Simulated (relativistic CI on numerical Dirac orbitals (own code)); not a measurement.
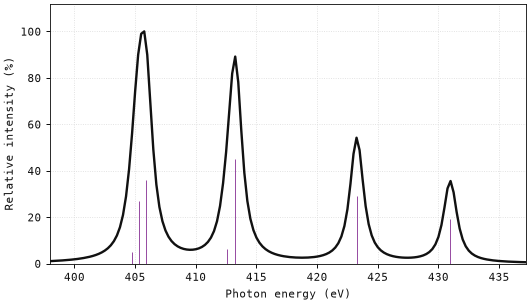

Computed core-level spectrum (absorption) of an ion of charge +6 in a field of Oh symmetry with 10Dq = 62,050 cm⁻¹. Sticks are the strongest transitions, on a scale of their own. Multiplet model: relativistic Dirac–Coulomb–Breit theory, one configuration a step, Slater integrals scaled by 0.8, 300 K, Voigt broadening (Lorentzian 1.2 eV, Gaussian 0.4 eV full widths), computed with a radial Dirac CI code.

**Which element and which edge or line is it?**

M₂,₃ X-ray absorption of Mo⁶⁺ (molybdenum, Z = 42), initial configuration [Kr]. The main maxima lie at 405.6 eV (100), 413.2 eV (89), 423.3 eV (54) and 431.0 eV (36), heights in % of the largest; the centroid is at 413.9 eV. The lower edge holds 0.71 of the intensity (branching ratio, edges parted at 418 eV), and the core spin-orbit splitting of the orbitals is 17.9 eV. The ground state has S = 0.00.

Limits of the model: free-ion energies, so absolute edge positions are off by a few eV from solids.
